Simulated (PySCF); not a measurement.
Run report: SnH₃Cl, polarizability calculation

The run: polarizability calculation of SnH₃Cl. Method and program: HF/def2-SVP, RHF, core potentials def2-svp (PySCF 2.14.0).

The geometry comes from this level: GFN2-xTB.

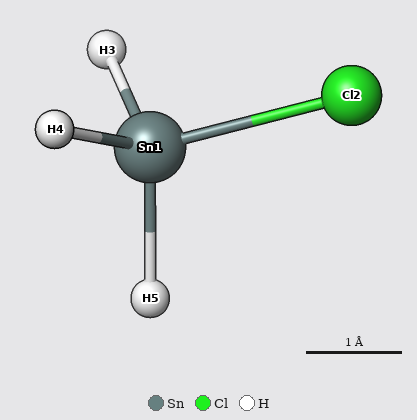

*The structure as given in the input (ball-and-stick view, seen at a tilt; atoms are numbered from 1 in the order of the input). Sticks mark near contacts.*

Bond lengths as drawn: Cl–Sn 2.28 Å and H–Sn 1.67 Å.

Input (calc.py)
```python
import numpy
from pyscf import gto, scf
from pyscf.prop.polarizability import rhf

molecule = gto.M(
    atom='''
Sn      -0.000010       0.000870      -0.142560
Cl       0.011570      -0.019280       2.138020
H        1.586650       0.010950      -0.675080
H       -0.803020       1.380470      -0.647070
H       -0.795190      -1.373000      -0.673310
''',
    ecp={'Sn': 'def2-svp'},
    verbose=3,
    max_memory=1860,
    basis='def2-svp',
)

mf = scf.RHF(molecule)
mf.conv_tol = 1e-06
mf.kernel()

e_tot = mf.e_tot
print(f'total energy: {e_tot:.8f} hartree')
pol = rhf.Polarizability(mf)
alpha = pol.polarizability()
print('isotropic polarizability %.4f bohr^3' % (numpy.trace(alpha) / 3))
alpha_w = pol.polarizability_with_freq(freq=0.0774)
beta = pol.hyper_polarizability()
```

Machine: 1 thread of Arm Neoverse V2, 24 GiB of memory available, shared host.

Launched with:
```bash
OMP_NUM_THREADS=1 python calc.py
```

What the program printed
```
converged SCF energy = -674.463030564889
total energy: -674.46303056 hartree
isotropic polarizability 38.2745 bohr^3
```

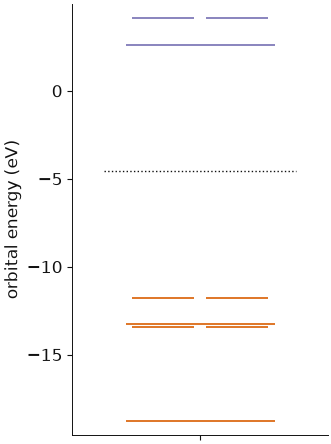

*Orbital energies near the frontier; the dotted line parts filled from empty levels, and levels within 0.02 eV of each other stand side by side.*

Highest filled −11.77 eV, lowest empty 2.62 eV, 14.39 eV apart.

Key numbers

```csv
quantity,value
outcome,converged
total energy,−674.463031 hartree
basis functions,59
HOMO,−11.77 eV
LUMO,2.62 eV
dipole moment,2.28 D
wall time,8.4 s
peak memory,0.12 GiB
```
